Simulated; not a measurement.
AlH₄NO₂

```xyz
8

Al    0.0647   -0.2658    0.1242
N    -0.0453    0.0089    1.8763
H    -0.8977    0.0445    2.4364
H     0.7728    0.1582    2.4702
O     1.6368   -0.2816   -0.5660
H     1.7536   -0.4263   -1.5172
O    -1.2878   -0.5150   -0.9080
H    -2.2070   -0.5216   -0.6024
```

Theory: RKS PBE/def2-SVP.

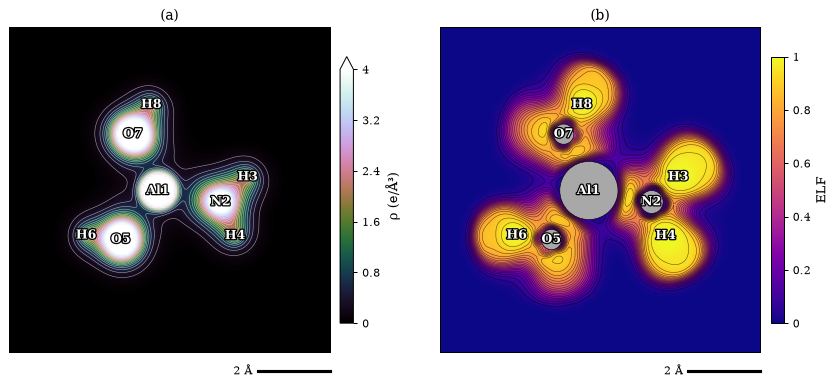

Figure 1. (a) total electron density; (b) electron localisation function on the molecular plane. Grey discs cover the atomic cores in the ELF map.

**What do the fields say about this system?**

- Atoms in the plane: Al, N, H and O.
- Al–O (1.72 Å): ρ is about 0.81 e/Å³ halfway; the ELF peaks at about 0.85 in the valence shell of O, 0.7 Å from its nucleus, and is about 0.40 at the midpoint.
- Al–N (1.78 Å): ρ at the midpoint is about 0.81 e/Å³; the ELF peaks at about 0.90 between the atoms.
- O–H (0.97 Å): ρ at the midpoint is about 3.6 e/Å³; the ELF climbs to about 1 towards the hydrogen, as it does in any bond to H: an ordinary covalent bond to hydrogen.
- N–H (1.02 Å): ρ at the midpoint is about 2.7 e/Å³; the ELF climbs to about 1 towards the hydrogen: a covalent bond by its length.
- The ELF also peaks beside O5 and O7, away from the bonds: lone-pair regions.

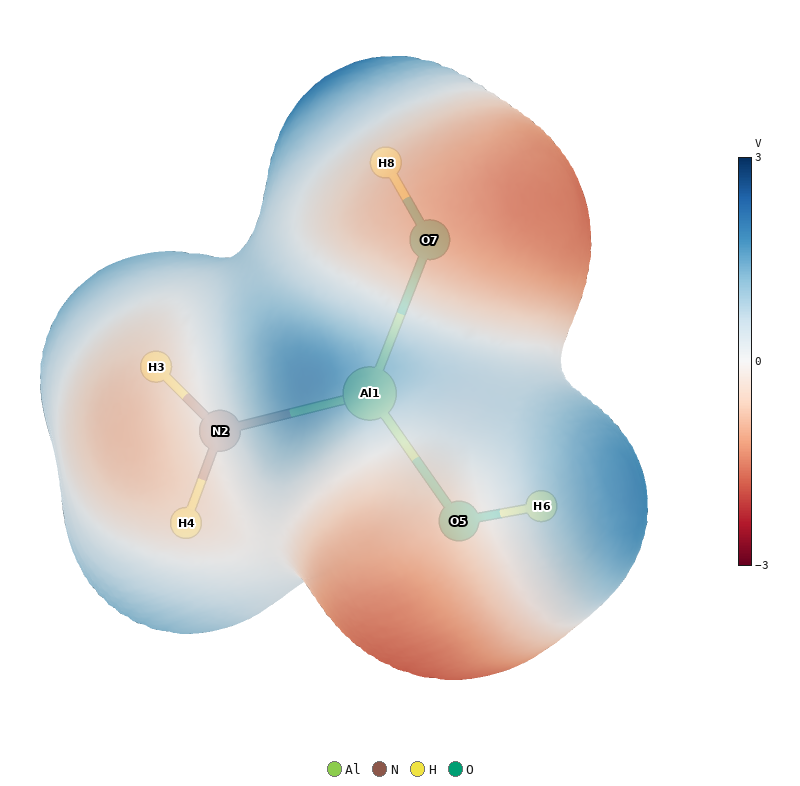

Figure 2. The molecular electrostatic potential painted on the density surface at 0.002 e/bohr³, seen at a tilt; red is negative and blue positive.

**Which sites attract a positive test charge, and which a negative one?**

A positive charge is drawn to the negative regions and a negative charge to the positive ones. The most negative region (about −1.7 V) lies over O5, the most positive (about +2.2 V) over H8. O5 is a likely acceptor of a hydrogen bond.

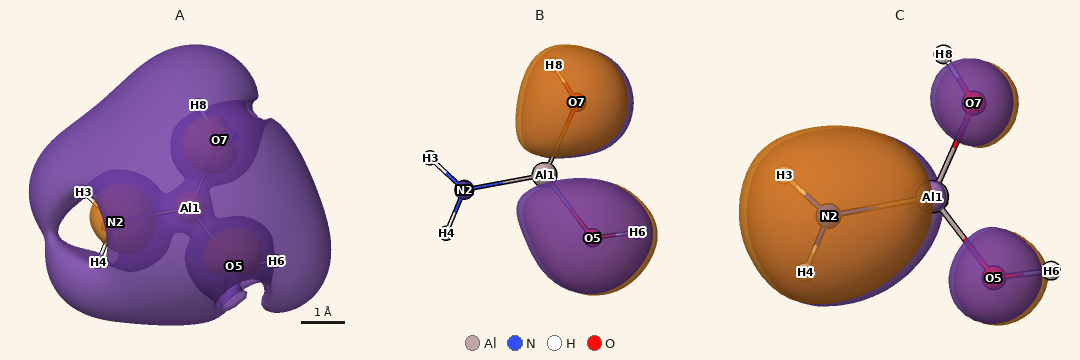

Figure 3. Three frontier orbitals at ±0.05 Å⁻³ᐟ² (orange and purple are the two phases), in no order.

**Order the three orbitals by energy and name them.**

B is the HOMO−1 (−6.51 eV). By Hirshfeld shares it lies mainly on O5 (about 50 %) and O7 (about 35 %); it changes sign across the molecular plane (π type). C is the HOMO (−5.45 eV). It lies mainly on N2 (about 70 %); it changes sign across the molecular plane (π type). A is the LUMO (−0.77 eV). Its weight (Hirshfeld) is mainly on Al1 (about 50 %), O7 (about 10 %), N2 (about 10 %), O5 (about 10 %) and H8 (about 10 %); it is symmetric in the molecular plane (an in-plane orbital: σ, lone-pair or in-plane π type).

**What is the HOMO–LUMO gap?**

4.68 eV between the orbital energies.

Run time: the PBE/def2-SVP relaxation behind this (8 atoms in its input) took 26 s of wall time on one thread of AMD EPYC 7B13 (Zen 3), with a peak memory of 0.16 GiB. Command: `dft run input.yaml --threads 1 --pin off --max-ram 2048MiB --backend cpu --events-out ev --progress --plain --runs-dir out`. The host was shared, and the program was a development build.
